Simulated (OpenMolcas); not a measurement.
# LiO (lithium oxide), step by step

Wanted: the energy (ROHF/STO-3G), then the energy (FCI/STO-3G) of LiO (lithium oxide). 

Program for the calculation: OpenMolcas 26.06.

1 further run of the same task is left out (set aside as unsound or not needed).

## (1) The molecule

The species is LiO (2 atoms), meant as a doublet with charge 0. As SMILES, `[Li][O]`. The Li1–O2 distance was set to 3.361 Å, away from the relaxed value.

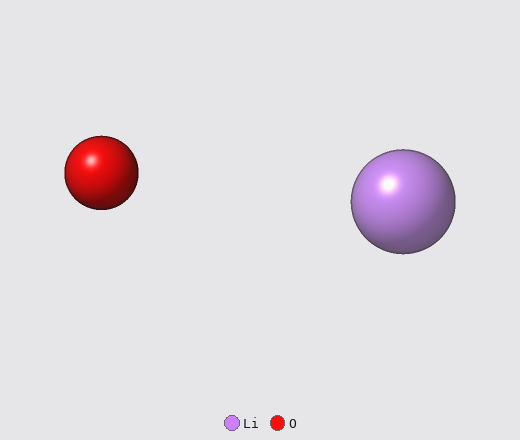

The structure, seen from a chosen angle (lithium purple, oxygen red).

## (2) A single-point energy at ROHF/STO-3G (run 1)

geom.xyz

```xyz
2

Li     0.000000     0.000000    -1.738160
O      0.000000     0.000000     1.623240
```

step1.inp

```
&GATEWAY
  BASLIB
  $CurrDir
  COORD
  geom.xyz
  BASIS
  STO-3G
  GROUP
  NoSym

&SEWARD

&SCF
  UHF
  SPIN
  2
  PRORBITALS
  1 1

&RASSCF
  FILEORB
  $Project.UnaOrb
  SPIN
  2
  NACTEL
  1 0 0
  INACTIVE
  5
  RAS2
  1
  OUTORBITALS
  Canonical
  ORBLISTING
  Nothing
```

The basis set STO-3G is read from a file made from the Basis Set Exchange's data (not shown).

Started as:

```
export MOLCAS_MEM=1860
pymolcas step1.inp > step1.log
```

Log:

```text
--- Start Module: gateway ---
[...]
--- Stop Module: gateway /rc=_RC_ALL_IS_WELL_ ---
[...]
      Basis functions           10
[...]
--- Start Module: scf ---
[...]
       Convergence after  11 Iterations
[...]
::    Total SCF energy                                -81.1241406451
[...]
      Total spin, S                                     0.9146820915
[...]
--- Stop Module: scf /rc=_RC_ALL_IS_WELL_ ---
--- Start Module: rasscf ---
[...]
      Number of active orbitals                  1
[...]
      Spin quantum number                      0.5
[...]
      Active orbitals                            1
[...]
      Number of CSFs                             1
[...]
      Number of root(s) required                 1
[...]
      Convergence after 17 iterations
[...]
      printout of CI-coefficients larger than  0.05 for root  1
      energy=     -80.951870
      conf/sym  1     Coeff  Weight
             1  u   1.00000 1.00000
      Natural orbitals and occupation numbers for root  1
      sym 1:   1.000000
      ************************************************************************************************************************
      *                                                    Final results                                                     *
[...]
::    RASSCF root number  1 Total energy:    -80.95186995
[...]
      Total electronic charge=   11.000000
      Total            charge=   -0.000000
[...]
      Dipole Moment (debye):
      Origin of the operator (angstrom)=    0.0000    0.0000    0.5984
                   X=  5.7692E-09               Y= -2.6142E-09               Z= -4.6437E+00           Total=  4.6437E+00
      Quadrupole Moment (debye*angstrom):
[...]
--- Stop Module: rasscf /rc=_RC_ALL_IS_WELL_ ---
[...]
```

It took 2.1 s on 1 thread of AMD EPYC 9R45 (Zen 5), shared host; peak memory 0.37 GiB.

## (3) A single-point energy at FCI/STO-3G (run 2)

geom.xyz is that of step 2.

step2.inp

```
* LiO full CI
>>> EXPORT MOLCAS_PRINT=2

&GATEWAY
 BasLib = $CurrDir
 Coord = geom.xyz
 Basis = STO-3G
 Group = NoSym

&SEWARD

&RASSCF
 FileOrb = $CurrDir/step1.RasOrb
 Spin = 2
 Nactel = 9 0 0
 Inactive = 1
 Ras2 = 9
 CIRoot = 3 3 1
 OrbListing = Nothing
 CIOnly
```

The basis set STO-3G is read from a file made from the Basis Set Exchange's data (not shown).

Started as:

```
export MOLCAS_MEM=1860
pymolcas step2.inp > step2.log
```

Log:

```text
--- Start Module: gateway ---
[...]
--- Stop Module: gateway /rc=_RC_ALL_IS_WELL_ ---
--- Start Module: seward ---
[...]
      Basis functions           10
--- Stop Module: seward /rc=_RC_ALL_IS_WELL_ ---
--- Start Module: rasscf ---
[...]
      Number of active orbitals                  9
[...]
      Spin quantum number                      0.5
[...]
      Active orbitals                            9
[...]
      Number of CSFs                          8820
[...]
      Number of root(s) required                 3
[...]
      printout of CI-coefficients larger than  0.05 for root  1
      energy=     -81.124641
      conf/sym  111111111     Coeff  Weight
            70  22u2ud000  -0.74864 0.56046
            73  22u2u000d  -0.21606 0.04668
           186  22udu2000  -0.39302 0.15446
           195  22udud00u  -0.21201 0.04495
           198  22uduu00d  -0.21514 0.04628
           201  22udu0002  -0.08427 0.00710
[...]
      Natural orbitals and occupation numbers for root  1
      sym 1:   1.999859   1.999980   1.000102   1.998561   1.000102   0.999672   0.000226   0.000226   0.001271
      Natural orbitals and occupation numbers for root  2
      sym 1:   1.999863   1.999542   0.999993   1.191226   1.998302   0.808472   0.001707   0.000210   0.000685
      Natural orbitals and occupation numbers for root  3
      sym 1:   1.999863   1.999542   1.998301   1.191227   0.999993   0.808471   0.000210   0.001708   0.000685
      ************************************************************************************************************************
      *                                                    Final results                                                     *
[...]
::    RASSCF root number  1 Total energy:    -81.12464126
::    RASSCF root number  2 Total energy:    -81.12365164
::    RASSCF root number  3 Total energy:    -81.12365164
[...]
      Total electronic charge=   11.000000
      Total            charge=   -0.000000
[...]
      Dipole Moment (debye):
      Origin of the operator (angstrom)=    0.0000    0.0000    0.5984
                   X=  3.1894E-13               Y= -5.0128E-13               Z= -3.8052E-02           Total=  3.8052E-02
      Quadrupole Moment (debye*angstrom):
[...]
--- Stop Module: rasscf /rc=_RC_ALL_IS_WELL_ ---
[...]
```

It took 1.9 s on 1 thread of AMD EPYC 9R45 (Zen 5), shared host; peak memory 0.37 GiB.

The roots found:

```tsv
excited state	energy (eV)
1	0.027
2	0.027
```

## (4) What came out

| quantity | value |
| --- | --- |
| run 1, ROHF/STO-3G: total energy | -80.95187 Eh |
| run 1, ROHF/STO-3G: dipole moment | 4.64 D |
| run 2, FCI/STO-3G: total energy | -81.12464 Eh |
| run 2, FCI/STO-3G: lowest excitation energy within this active space | 0.03 eV |

What this shows: The run (run 1, ROHF/STO-3G) may have ended on a state above the lowest. Excitation energies in a minimal basis are rough.
